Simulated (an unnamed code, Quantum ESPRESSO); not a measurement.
System: TiO2 (invented, CdI2 type), space group P-3m1.

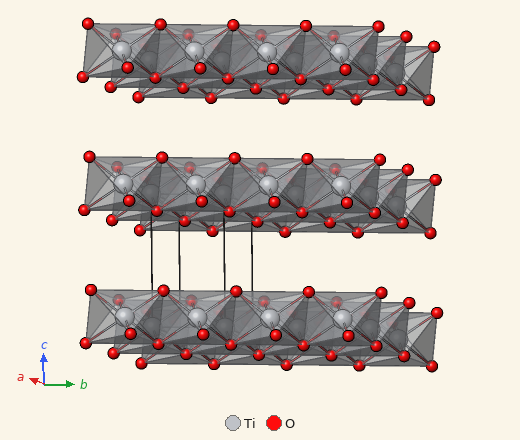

The structure (titanium light grey, oxygen red). 2×3×2 cells are drawn. Some periodic images of atoms are drawn too.

```xyz
3
Lattice="2.9907 0.0000 0.0000 -1.4954 2.5901 0.0000 0.0000 0.0000 5.4967" Properties=species:S:1:pos:R:3 pbc="T T T"
Ti    0.0000    0.0000    0.0000
O     0.0000    1.7267    0.9643
O     1.4954    0.8634    4.5324
```

Computed with the unnamed code: DFT PBE, scalar-relativistic, plane waves, PAW. Settings: cutoff 420 eV, 9×9×4 k-mesh, fixed occupations. Semilocal functionals usually give gaps that are too small, and light masses that are too light along with them. The structure was built on a prototype and is not known to exist; its stability against other structures was not tested.

Question: What does the calculation give for the ε₀ (ions relaxed, fixed cell)?

With one main axis (trigonal system), two principal values must be equal and the third, along that axis, is free. Polar modes add to the electronic screening, so the static value lies above ε∞ (4.86 on average), here by 164.46. The principal values of the ε₀ (ions relaxed, fixed cell) are 2.7, 252.6 and 252.6.

ε₀ (ions relaxed, fixed cell):

```
252.6   0.0   0.0
  0.0 252.6   0.0
  0.0   0.0   2.7
```

Wall times in the study that this comes from, which may hold more runs than are used here (PBE, TiO2, 3 atoms), on shared hosts:

| program | run | k-mesh | cutoff | dense mesh | hardware | runs | wall time |
| --- | --- | --- | --- | --- | --- | --- | --- |
| unnamed code | SCF | 9×9×4 | 420 eV | – | 4 threads of Arm Neoverse V2 | 1 | 0.46 s |
| unnamed code | relaxation of atoms | 9×9×4 | 420 eV | – | 4 threads of Arm Neoverse V2 | 1 | 1.4 s |
| unnamed code | SCF, dense-mesh levels and bands, from a saved state | 9×9×4 | 420 eV | 18×18×8 | 4 threads of Arm Neoverse V2 | 1 | 2.1 s |
| unnamed code | SCF and states at listed k-points, from a saved state | 9×9×4 | 420 eV | – | 4 threads of Arm Neoverse V2 | 3 | 0.62 to 2 s each |
| unnamed code | relaxation of atoms and states at listed k-points | 6×6×4 | 420 eV | – | 4 threads of Arm Neoverse V2 | 6 | 1.1 to 1.7 s each |
| unnamed code | DFPT phonons | 9×9×4 | 420 eV | – | 4 threads of Arm Neoverse V2 | 1 | 21 s |

Each time is that of one step. Some steps read the files of earlier runs, which need not all be listed here.

[Launcher and loader lines and one remark on files are left out of these logs.]

[Logs are printed without paths, hosts, clocks, repeated set-up lines and the standing remarks that a program may print on its own settings, such as how far it seeks lower states.]

[Hosts, paths, dates, database ids (printed as entryN), source tags and the programs' standing remarks are cut or masked in the printed files.]

[This study's Quantum ESPRESSO runs used version 7.5.]
